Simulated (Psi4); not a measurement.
# HF/6-31G(d) (spherical functions) run of SF6 (sulfur hexafluoride)

Aim: the vertical singlet–triplet gap of SF6 (sulfur hexafluoride) at HF/6-31G* (spherical functions), from 2 runs. 

The results are computed with Psi4 1.11.

10 further runs of the same task are left out: 8 that didn't finish, 2 set aside as unsound or not needed. Runs told in other sessions of the task aren't counted.

## 1. The structure to begin with

SF6 has 7 atoms, charge 0, and is taken as a singlet. As SMILES, `FS(F)(F)(F)(F)F`. Geometry: relaxed at PBE0-D4/def2-TZVP.

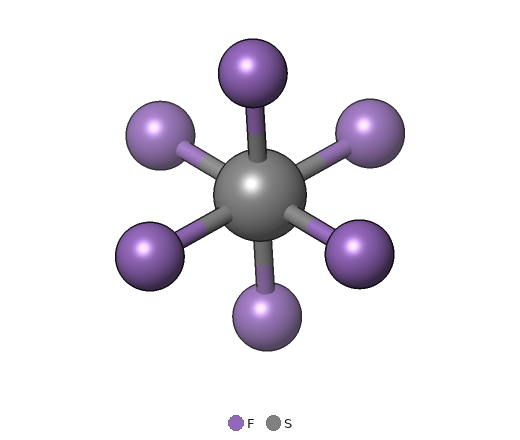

Viewed from a chosen angle; fluorine purple, sulfur grey.

## 2. The energy at HF/6-31G(d) (spherical functions)

File calc.inp:

```
memory 2200 mb

molecule {
  F
  S 1 r2
  F 2 r3 1 a3
  F 2 r4 1 a4 3 d4
  F 2 r5 3 a5 1 d5
  F 2 r6 1 a6 4 d6
  F 2 r7 1 a7 6 d7

  r2 = 1.565178
  r3 = 1.565184
  a3 = 90.00069
  r4 = 1.565188
  a4 = 89.99998
  d4 = 179.99764
  r5 = 1.565185
  a5 = 90.00017
  d5 = 179.99772
  r6 = 1.565187
  a6 = 89.99809
  d6 = 90.0014
  r7 = 1.56518
  a7 = 90.00085
  d7 = 179.99927
  symmetry c1
}

set puream true
set e_convergence 1e-09
set d_convergence 1e-08
set scf_type pk

E, wfn = energy("scf/6-31G*", return_wfn=True)
oeprop(wfn, "LOWDIN_CHARGES", "MAYER_INDICES", "QUADRUPOLE")
```

The run is started by

```console
$ psi4 -n 1 calc.inp calc.out
```

calc.out:

```text
[...]
  Running in c1 symmetry.
[...]
  Nuclear repulsion =  565.564144245672878
[...]
  Multiplicity = 1
[...]
  Nalpha       = 35
  Nbeta        = 35
[...]
    Number of basis functions: 102
[...]
   @RHF iter   1:  -993.70318808473201    4.73057e-01   8.21284e-03 DIIS/ADIIS
[...]
   @RHF iter   9:  -993.98071219320150   -6.36646e-12   2.63477e-09 DIIS
[...]
    Orbital Energies [Eh]
    ---------------------
    Doubly Occupied:
       1A    -92.482152     2A    -26.382955     3A    -26.382954
       4A    -26.382953     5A    -26.382952     6A    -26.382951
       7A    -26.382921     8A     -9.414454     9A     -7.104066
      10A     -7.104066    11A     -7.104066    12A     -1.837019
      13A     -1.705402    14A     -1.705400    15A     -1.705399
      16A     -1.651322    17A     -1.651321    18A     -1.096575
      19A     -0.918070    20A     -0.918070    21A     -0.918069
      22A     -0.823866    23A     -0.823865    24A     -0.823864
      25A     -0.727344    26A     -0.727342    27A     -0.720983
      28A     -0.720982    29A     -0.720982    30A     -0.706416
      31A     -0.706415    32A     -0.706415    33A     -0.673293
      34A     -0.673292    35A     -0.673292
[...]
  @RHF Final Energy:  -993.98071219320150
   => Energetics <=
    Nuclear Repulsion Energy =            565.5641442456728782
    One-Electron Energy =               -2507.4067453501693308
    Two-Electron Energy =                 947.8618889112949546
    Total Energy =                       -993.9807121932014979
[...]
 Multipole Moments:
 ------------------------------------------------------------------------------------
     Multipole            Electronic (a.u.)      Nuclear  (a.u.)        Total (a.u.)
 ------------------------------------------------------------------------------------
 L = 1.  Multiply by 2.5417464519 to convert [e a0] to [Debye]
 Dipole X            :          0.0000089            0.0000010            0.0000100
 Dipole Y            :         -0.0000081           -0.0000016           -0.0000096
 Dipole Z            :         -0.0000037            0.0000008           -0.0000030
 Magnitude           :                                                    0.0000142
 L = 2.  Multiply by 1.3450342976 to convert [e a0^2] to [Debye ang]
 Quadrupole XX       :       -189.1149446          157.4710639          -31.6438807
 Quadrupole XY       :          0.0004039           -0.0003985            0.0000054
[...]
```

Run time: 6.3 s. Hardware: 1 thread of AMD EPYC 7R43 (Zen 3), shared host; peak memory 0.39 GiB.

## 3. The triplet, same level

File job.inp:

```
memory 2.2 GB

molecule {
  0 3
  F     -1.06966058    -2.47249876     1.22102764
  S      0.00000000     0.00000000     0.00000000
  F      2.20085063     0.02367827     1.97587874
  F     -2.20077504    -0.02371606    -1.97597322
  F      1.06956609     2.47257435    -1.22098984
  F     -1.66156059     1.62304797     1.83122020
  F      1.66156059    -1.62308577    -1.83116351
  units au
  symmetry c1
}

set globals {
  basis 6-31G*
  reference uhf
  puream true
  e_convergence 1e-09
  d_convergence 1e-08
  scf_type pk
  maxiter 100
}

energy("hf")
print_variables()
```

The run is started by

```console
$ psi4 -i job.inp -o job.out -n 1
```

job.out:

```text
[...]
  Running in c1 symmetry.
[...]
  Nuclear repulsion =  565.564094729426301
[...]
  Multiplicity = 3
[...]
  Nalpha       = 36
  Nbeta        = 34
[...]
    Number of basis functions: 102
[...]
   @UHF iter   1:  -993.36313310764126    8.13111e-01   6.45136e-03 ADIIS/DIIS
[...]
   @UHF iter  30:  -993.53892729371591   -5.68434e-13   9.32666e-09 DIIS
[...]
   @S^2 Observed:                2.037044841E+00
[...]
    Orbital Energies [Eh]
    ---------------------
    Alpha Occupied:
       1A    -92.358635     2A    -26.427076     3A    -26.427069
       4A    -26.427060     5A    -26.427049     6A    -26.327635
       7A    -26.327627     8A     -9.328575     9A     -6.997009
      10A     -6.997008    11A     -6.995271    12A     -1.860461
      13A     -1.758715    14A     -1.758713    15A     -1.711964
      16A     -1.675137    17A     -1.646466    18A     -1.133717
      19A     -0.956458    20A     -0.956456    21A     -0.909004
      22A     -0.884062    23A     -0.827037    24A     -0.827036
      25A     -0.809810    26A     -0.787870    27A     -0.787867
      28A     -0.759024    29A     -0.756426    30A     -0.750051
      31A     -0.735720    32A     -0.685137    33A     -0.685137
      34A     -0.662094    35A     -0.662093    36A     -0.234492
[...]
  @UHF Final Energy:  -993.53892729371591
   => Energetics <=
    Nuclear Repulsion Energy =            565.5640947294263015
    One-Electron Energy =               -2508.4089674330462003
    Two-Electron Energy =                 949.3059454099038703
    Total Energy =                       -993.5389272937159149
  UHF NO Occupations:
  HONO-2 :   34  A 1.9956391
  HONO-1 :   35  A 1.0000000
  HONO-0 :   36  A 1.0000000
  LUNO+0 :   37  A 0.0043609
  LUNO+1 :   38  A 0.0043606
[...]
 Multipole Moments:
 ------------------------------------------------------------------------------------
     Multipole            Electronic (a.u.)      Nuclear  (a.u.)        Total (a.u.)
 ------------------------------------------------------------------------------------
 L = 1.  Multiply by 2.5417464519 to convert [e a0] to [Debye]
 Dipole X            :          0.0000372            0.0000021            0.0000393
 Dipole Y            :         -0.0000750           -0.0000000           -0.0000750
 Dipole Z            :         -0.0000152           -0.0000000           -0.0000152
 Magnitude           :                                                    0.0000860
[...]
```

Wall time 6.6 s (1 thread of AMD EPYC 7R43 (Zen 3), shared host); peak memory 0.39 GiB.

## 4. Results

At HF/6-31G* (spherical functions):

| quantity | value |
| --- | --- |
| singlet: total energy | -993.98071 Eh |
| singlet: dipole moment | 0.00 D |
| singlet: HOMO energy | -18.32 eV |
| singlet: LUMO energy | 4.24 eV |
| singlet: HOMO–LUMO gap | 22.56 eV |
| triplet: total energy | -993.53893 Eh |
| triplet: dipole moment | 0.00 D |
| triplet: HOMO energy (highest over α and β) | -6.38 eV |
| triplet: ⟨S²⟩ | 2.037 |
| vertical energy of the triplet above the singlet | 12.022 eV |

In words: At this shape the triplet lies 12.02 eV (1160 kJ/mol) above the singlet.
